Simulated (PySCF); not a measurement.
# One shape, several levels: SbH3 (SMILES [H][Sb]([H])[H])

We compute a comparison of 3 runs (B3LYP/SBKJC, M06-2X/SBKJC, SVWN5/SBKJC) of SbH3. 

The calculation is run with PySCF 2.14.0.

7 further runs of the same task are left out: 7 set aside as unsound or not needed.

### 1 The structure to begin with

The species is SbH3 (4 atoms), meant as a singlet with charge 0. SMILES: `[H][Sb]([H])[H]`. One bond was lengthened or shortened from a relaxed shape.

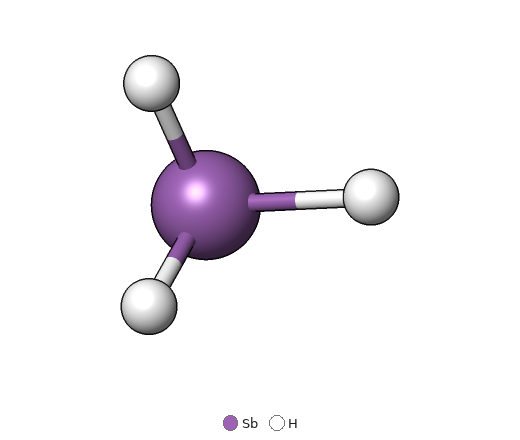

The structure, seen from a chosen angle (antimony purple, hydrogen white).

### 2 The energy at B3LYP/SBKJC (core potential) (run 1)

File job.py:

```python
from pyscf import gto, dft

system = gto.Mole()
system.atom = 'Sb -0.279058 0.014545 0.942072; H 1.362810 -0.030960 -0.238400; H -0.930318 1.198725 -0.064658; H -0.974438 -1.159555 -0.048728'
system.charge = 0
system.basis = 'sbkjc'
system.ecp = {'Sb': 'sbkjc'}
system.max_memory = 1860
system.verbose = 3
system.build()

mf = dft.RKS(system, xc='b3lyp')
mf.grids.level = 5
mf.conv_tol = 1e-10
mf.kernel()
if not mf.converged:
    mf = mf.newton().run(mf.mo_coeff, mf.mo_occ)

e_final = mf.e_tot
print('E = %.10f Eh' % e_final)
```

On the command line:

```console
$ OMP_NUM_THREADS=1 python job.py
```

Log:

```text
converged SCF energy = -7.18811000790268
E = -7.1881100079 Eh
```

Wall time 1.2 s (1 thread of Arm Neoverse V2, shared host); peak memory 0.16 GiB.

### 3 A single-point energy at M06-2X/SBKJC (core potential) (run 2)

File mol.xyz:

```xyz
4
H3Sb
Sb    -0.279058     0.014545     0.942072
H      1.362810    -0.030960    -0.238400
H     -0.930318     1.198725    -0.064658
H     -0.974438    -1.159555    -0.048728
```

File run.py:

```python
from pyscf import gto, dft

system = gto.Mole()
system.atom = 'mol.xyz'
system.ecp = {'Sb': 'sbkjc'}
system.basis = 'sbkjc'
system.max_memory = 1860
system.verbose = 3
system.spin = 0
system.build()

mf = dft.RKS(system, xc='m06-2x')
mf.conv_tol = 1e-10
mf.grids.level = 5
mf.kernel()
if not mf.converged:
    mf = mf.newton().run(mf.mo_coeff, mf.mo_occ)

etot = mf.e_tot
print(f'total energy: {etot:.8f} hartree')
```

On the command line:

```console
$ OMP_NUM_THREADS=1 python run.py
```

Log:

```text
converged SCF energy = -7.13339289396251
total energy: -7.13339289 hartree
```

Wall time 1.6 s (1 thread of Arm Neoverse V2, shared host); peak memory 0.17 GiB.

### 4 The energy at SVWN5/SBKJC (core potential) (run 3)

File calc.py:

```python
from pyscf import gto, dft

system = gto.M(
    atom=[
    ('Sb', (-0.279058, 0.014545, 0.942072)),
    ('H', (1.362810, -0.030960, -0.238400)),
    ('H', (-0.930318, 1.198725, -0.064658)),
    ('H', (-0.974438, -1.159555, -0.048728)),
],
    basis='sbkjc',
    spin=0,
    verbose=4,
    ecp={'Sb': 'sbkjc'},
    max_memory=1860,
)

mf = dft.RKS(system, xc='svwn')
mf.grids.level = 5
mf.conv_tol = 1e-10
mf.kernel()
if not mf.converged:
    mf = mf.newton().run(mf.mo_coeff, mf.mo_occ)

e_tot = mf.e_tot
print('Final energy', e_tot)
```

On the command line:

```console
$ OMP_NUM_THREADS=1 python calc.py
```

Log:

```text
PySCF version 2.14.0

[... 70 lines left out ...]
converged SCF energy = -7.12480670828449
Final energy -7.124806708284495
```

Run time: 1 s. Hardware: 1 thread of Arm Neoverse V2, shared host; peak memory 0.13 GiB.

### 5 Overview of the runs

```
run                          level  energy (Eh)  dipole moment (D)  HOMO energy (eV)  LUMO energy (eV)  wall time
  1   B3LYP/SBKJC (core potential)    -7.188110               0.70             -7.51             -1.07      1.2 s
  2  M06-2X/SBKJC (core potential)    -7.133393               0.69             -8.54             -0.09      1.6 s
  3   SVWN5/SBKJC (core potential)    -7.124807               0.85             -6.65             -1.67        1 s
```

### 6 Outcome

| quantity | value |
| --- | --- |
| run 3: total energy | -7.12481 Eh |
| run 3: dipole moment | 0.85 D |
| run 3: HOMO energy | -6.65 eV |
| run 3: LUMO energy | -1.67 eV |
| run 3: HOMO–LUMO gap | 4.98 eV |

In words: The dipole moment (its size) runs from 0.69 D (M06-2X/SBKJC) to 0.85 D (SVWN5/SBKJC). The HOMO–LUMO gap runs from 4.98 eV (SVWN5/SBKJC) to 8.45 eV (M06-2X/SBKJC). Totals of different functionals can't be ranked against each other. All runs together took 3.8 s, the longest 1.6 s.
